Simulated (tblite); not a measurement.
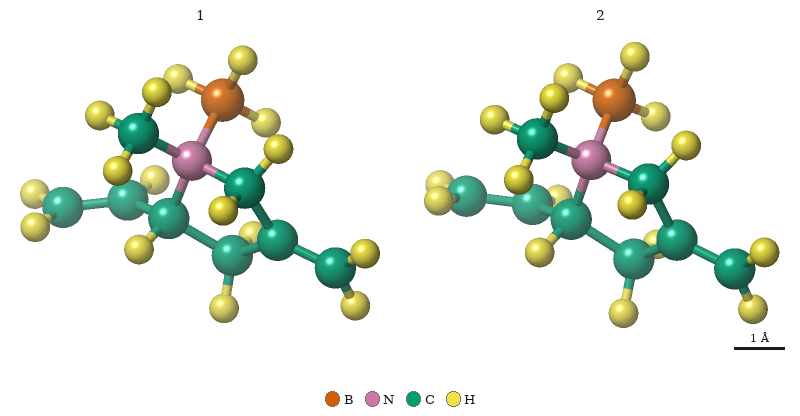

Two geometries of C8H16BN, drawn at one scale. One is the start of a relaxation, the other its converged end. The picture is a ball-and-stick view, seen from a free direction.

All numbers below come from GFN2-xTB geometry optimisation, gas phase in tblite 0.8.0. 

Which geometry has the lower energy?

Structure 1 is the relaxed one. Over 81 geometry steps the energy falls by 9.87 kcal/mol. The largest move after the best rigid fit is that of an H atom, 0.54 Å. By element the largest moves are H 0.54 Å, C 0.24 Å, B 0.17 Å, N 0.03 Å. Among the contacts that change: B–N 1.562 → 1.659 Å, C–H 1.118 → 1.088 Å, C–C 1.524 → 1.495 Å, C–N 1.483 → 1.455 Å. Among the angles between lasting bonds that change: N–B–H 110.6° → 105.1°, H–B–H 106.9° → 111.9°, H–B–H 108.3° → 113.2°. Cost: 1.3 s on 1 thread of Arm Neoverse N1, on a shared host.
